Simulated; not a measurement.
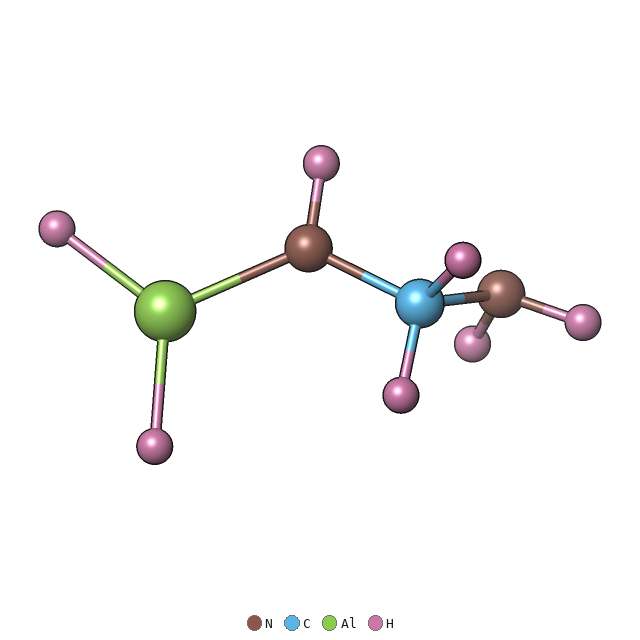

Starting geometry of the run.

The calculation was set up as follows.

```yaml
crystal:
  periodic: [false, false, false]
  atoms:
    - {symbol: N, position_ang: [-1.127634, 1.449304, 0.196556]}
    - {symbol: C, position_ang: [0.054131, 0.809619, -0.353246]}
    - {symbol: N, position_ang: [0.521671, -0.229226, 0.523559]}
    - {symbol: Al, position_ang: [0.776400, -1.942619, 0.162112]}
    - {symbol: H, position_ang: [-1.386936, 2.262437, -0.348777]}
    - {symbol: H, position_ang: [-1.910774, 0.806436, 0.190824]}
    - {symbol: H, position_ang: [0.809057, 1.597676, -0.478596]}
    - {symbol: H, position_ang: [-0.100085, 0.359789, -1.346373]}
    - {symbol: H, position_ang: [0.672108, 0.134580, 1.455428]}
    - {symbol: H, position_ang: [0.440749, -2.434803, -1.306216]}
    - {symbol: H, position_ang: [1.316715, -2.870193, 1.325530]}
basis:
  gaussian: {orbitals: def2-SVP}
hamiltonian: {xc: {name: BLYP}}
md: {timestep: 1 fs, n_steps: 30, ensemble: nvt_langevin, temperature: 1000, initial_velocities: maxwell_boltzmann, friction: 0.01, seed: 60}
```

It was started with:

```sh
dft run in.yaml --threads 2 --pin off --events-out ev --progress --plain --max-ram 4352MiB
```

Output (its end):

```
mean field -10720.45978140 eV, -393.9696303778 hartree, gradient 2.7e-5 eV, S^2 0.000000; 1 other end points of the search recorded, 0 dependent functions left out
the calculation of the forces begins
reference -10720.46014736 eV, -393.9696438265 hartree; 20, 20 occupied and 75, 75 virtual orbitals, 1101 factors
md step    30: t =    30.00 fs  T =   605.3 K  F+E_penalty+E_count = -10720.45978140 eV  E_kin = 0.860692 eV  (29 SCF iters)
Total energy: -10720.46014736 eV, -393.9696438265 hartree
Atom 0 at    -1.209103     1.517319     0.176080 Å, force     1.611933     0.861032     0.678994 eV/Å
Atom 1 at     0.097546     0.921029    -0.204287 Å, force    -0.209171     1.191140    -3.271209 eV/Å
Atom 2 at     0.301472    -0.291500     0.465510 Å, force    -0.239318    -1.012457     1.703822 eV/Å
Atom 3 at     0.690536    -1.950629     0.031732 Å, force     1.109316    -2.935807    -0.569846 eV/Å
Atom 4 at    -1.511200     2.222526    -0.490452 Å, force     0.206063     0.705433    -0.322321 eV/Å
Atom 5 at    -1.891648     0.807655     0.049613 Å, force    -1.110133    -1.420793    -0.050589 eV/Å
Atom 6 at     0.991876     1.636762    -0.177413 Å, force    -0.929117    -0.058671     0.746979 eV/Å
Atom 7 at     0.113381     0.679701    -1.354998 Å, force     0.033018     0.090538     1.082157 eV/Å
Atom 8 at    -0.009923    -0.263819     1.462294 Å, force     0.339945     0.405813    -0.354477 eV/Å
Atom 9 at     1.097044    -2.772910    -1.436364 Å, force    -0.441402     1.122986     0.763833 eV/Å
Atom 10 at     0.929445    -3.137505     1.228851 Å, force    -0.371134     1.050785    -0.407343 eV/Å
Dipole moment:    -0.274245     0.373529    -0.153725 e Å
```

Self-consistency was reached.

Timing: the calculation behind this (11 atoms in its input) needed 53 s of wall time on 2 threads of Arm Neoverse V1. The host was shared with other jobs. The program was a development build.
